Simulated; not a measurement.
# NaF in CaO: predicting the transmission of holes through a thicker layer

Set-up. Plane waves with PAW datasets, PBE. A layer of NaF (rock salt 001) is set into CaO (rock salt 001), which serves as both leads, on a net of side 3.323 Å (strains of −2.7 % for the lead and 0.0 % for the layer, against typed lattice constants near PBE's), with spacings from relaxations of each crystal; the joins are as laid, not relaxed. T is the transmission of one spin for holes 0.15 eV into the lead's valence band (from the first grid energy with a channel), at the zone centre across the current, summed over the channels open there; d is the cell's length less the lead's stretch. The valence offset, layer less lead, is −3.38 eV between the band edges, whatever their valley.

What is known so far:

```tsv
stack (planes)	d (Å)	T
CaO 8 / NaF 2	4.75	7.61e−3
CaO 8 / NaF 3	7.10	6.68e−4
CaO 8 / NaF 5	11.80	5.21e−6
```

Q: A further stack, CaO 8 / NaF 7, has d = 16.50 Å. Fit T ∝ exp(−βd) to the rows shown and predict its T.

**Worked fit.** Take y = ln T: −4.88, −7.31 and −12.16. The means are d = 7.88 Å and y = −8.12; Σ(Δd Δy) = −26.63 and Σ(Δd)² = 25.77, so the slope is −1.033 Å⁻¹ (β = 1.033 Å⁻¹). At d = 16.50 Å, y = −8.12 − 1.033 × 8.62 = −17.02, or T = 4.05e−8.

Check: The run gave T = 4.07e−8. The prediction is 0.995 times that, a miss under 10 %.

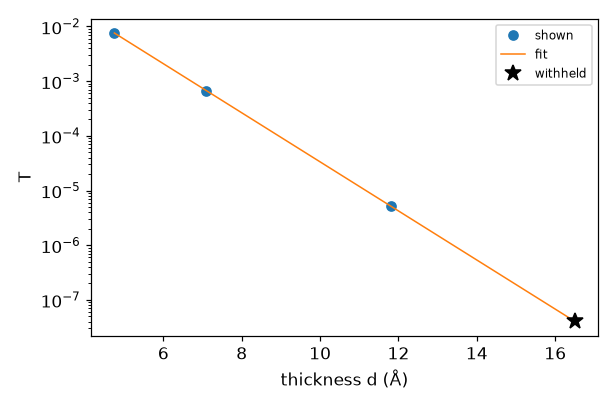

Fit and withheld run.

**Limits.** The energy is tied to a grid of 0.09 eV, and to each cell's own Fermi level, so its depth in the band drifts by up to a step between stacks, which bends ln T. Semilocal functionals make gaps too small, often by an eV or more, which enters masses, offsets and β. No spin-orbit coupling. Series are chosen for lead steps under 40 meV (30 for wells), a barrier that blocks and a steady trend in the rows shown; the data set holds 236 series of this kind, and not all pass.

Wall times in the study that this comes from, which may hold more runs than are used here (PBE), all on 4 threads of Intel Xeon 6975P-C (Granite Rapids), shared host:

| run | formula | atoms | k-mesh | cutoff | runs | wall time |
| --- | --- | --- | --- | --- | --- | --- |
| cell relaxation | NaF | 4 | 8×8×6 | 420 eV | 1 | 1.3 s |
| SCF and bands | NaF | 4 | 8×8×6 | 420 eV | 1 | 1.3 s |
| cell relaxation | CaO | 4 | 8×8×6 | 420 eV | 1 | 2.5 s |
| SCF and bands | CaO | 4 | 8×8×6 | 420 eV | 1 | 1.9 s |
| SCF and transmission | NaCa4O4F | 20 | 8×8×1 | 420 eV | 1 | 11 s |
| SCF and transmission | Na3Ca8O8F3 | 22 | 8×8×1 | 420 eV | 1 | 16 s |
| SCF and transmission | Na5Ca8O8F5 | 26 | 8×8×1 | 420 eV | 1 | 21 s |
| SCF, transmission and DOS | Na7Ca8O8F7 | 30 | 8×8×1 | 420 eV | 2 | 28 to 30 s each |
| align-bands (post-processing) | Na7Ca8O8F7 | 30 | – | – | 1 | 0.08 s |
| relaxation of atoms | Na7Ca8O8F7 | 30 | 8×8×1 | 420 eV | 1 | 36 s |

[Logs are printed without paths, hosts, clocks, repeated set-up lines and the standing remarks that a program may print on its own settings, such as how far it seeks lower states.]
